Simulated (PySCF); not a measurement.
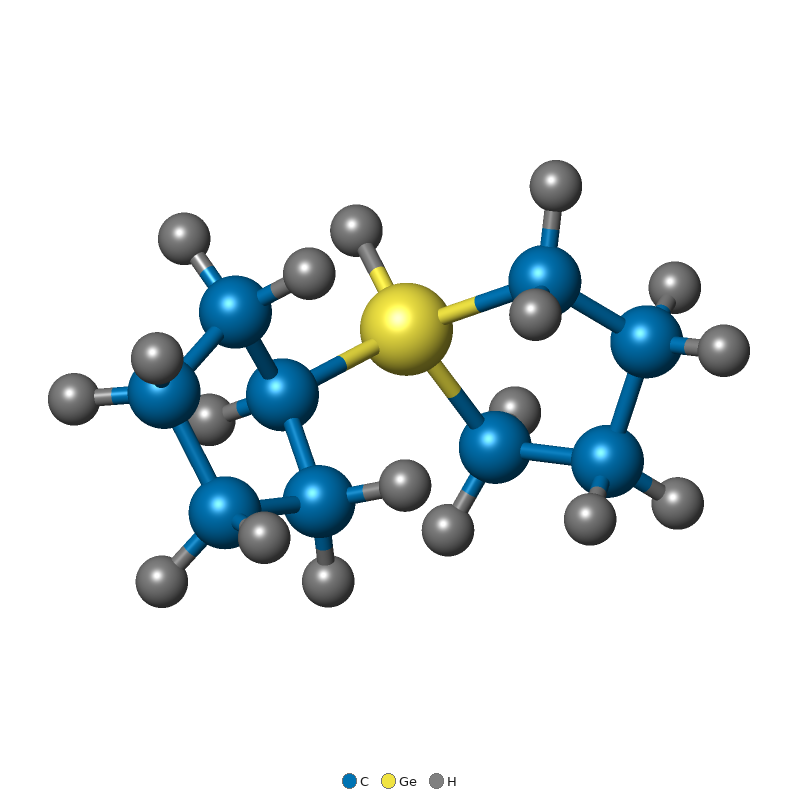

Source: calculation with PySCF.

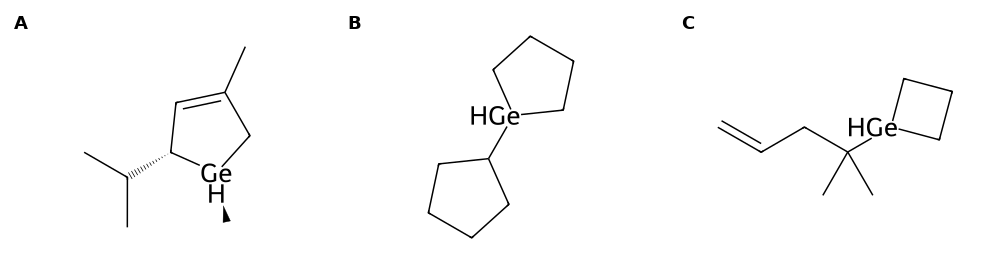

The first picture shows one of the molecules drawn in the second. Which?

Answer. B, `C1CC[CH]([GeH]2[CH2]CC[CH2]2)C1`.

Time and hardware: 3 timed runs behind this (inputs of 28 atoms) needed 7.1 to 20 min of wall time each, on one thread of AMD EPYC. The hosts were shared with other jobs, which can slow a run.
